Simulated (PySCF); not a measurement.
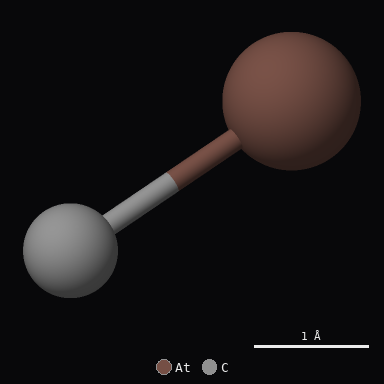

A diatomic species, drawn at its TPSSh/aug-cc-pVDZ(-PP) (UKS) bond length. Charge −1, triplet. Singly occupied orbitals: π↑↑. Program: PySCF 2.14.0; At aug-cc-pVDZ-PP with ECP60, C aug-cc-pVDZ; scalar-relativistic core potentials.

Give the equilibrium distance, the harmonic wavenumber and the dissociation energy to ground-configuration atoms with CAM-B3LYP/aug-cc-pVDZ(-PP) (UKS); HF/aug-cc-pVDZ(-PP) (UHF); PBE/aug-cc-pVDZ(-PP) (UKS); SCS-MP2/aug-cc-pVDZ(-PP) (UHF); TPSSh/aug-cc-pVDZ(-PP) (UKS).

The species is CAt⁻.

```csv
level,r_e (Å),ω_e (cm⁻¹),D_e (eV)
CAM-B3LYP/aug-cc-pVDZ(-PP) (UKS),2.402,346,1.29
HF/aug-cc-pVDZ(-PP) (UHF),2.660,196,0.39
PBE/aug-cc-pVDZ(-PP) (UKS),2.371,375,1.87
SCS-MP2/aug-cc-pVDZ(-PP) (UHF),2.416,340,0.99
TPSSh/aug-cc-pVDZ(-PP) (UKS),2.396,359,1.59
```
